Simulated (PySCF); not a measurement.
```xyz
14
charge 0, multiplicity 1
B     1.0218    0.9623    0.0050
C    -0.4892    1.2340   -0.3355
C    -1.2279   -0.0095   -0.0069
C    -0.2167   -1.1816   -0.0678
C     1.0974   -0.5500    0.4219
H     1.8339    1.7233    0.0525
H    -0.9848    2.1356   -0.0154
H    -0.5584    1.2544   -1.4131
H    -1.5700    0.0117    1.0716
H    -2.0562   -0.2005   -0.7126
H    -0.5236   -2.0095    0.5403
H    -0.1992   -1.5533   -1.0552
H     1.9300   -1.1612    0.2505
H     1.0041   -0.4543    1.5645
```

Geometry: a frame of a GFN2-xTB molecular-dynamics simulation, not a minimum.

What structure does this define?

The molecule is C₄H₉B. SMILES: `B1CCCC1`. Independent rings (smallest set): 1 of 5 members. Among its groups: B–H bond. Coordination: 1 B trigonal planar; 4 C tetrahedral.

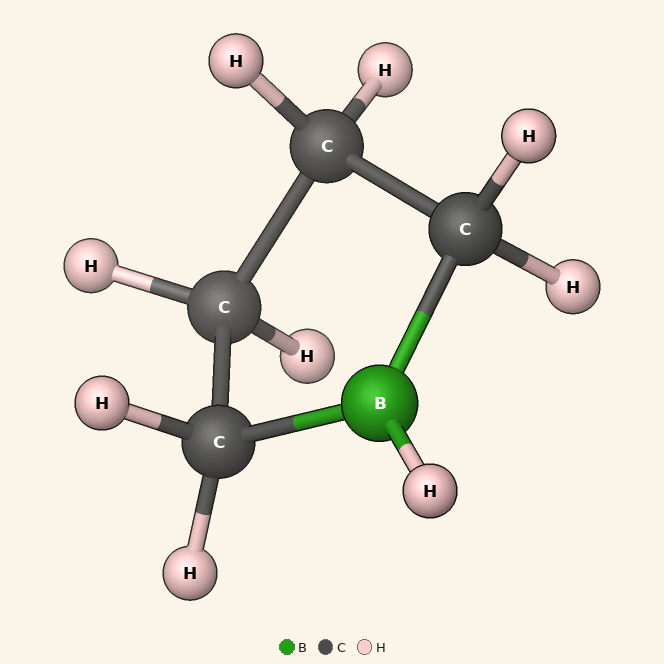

Run time: the PBE0/pcSseg-1 NMR shielding run behind this (14 atoms in its input) needed 16 s on one thread (processor not recorded).
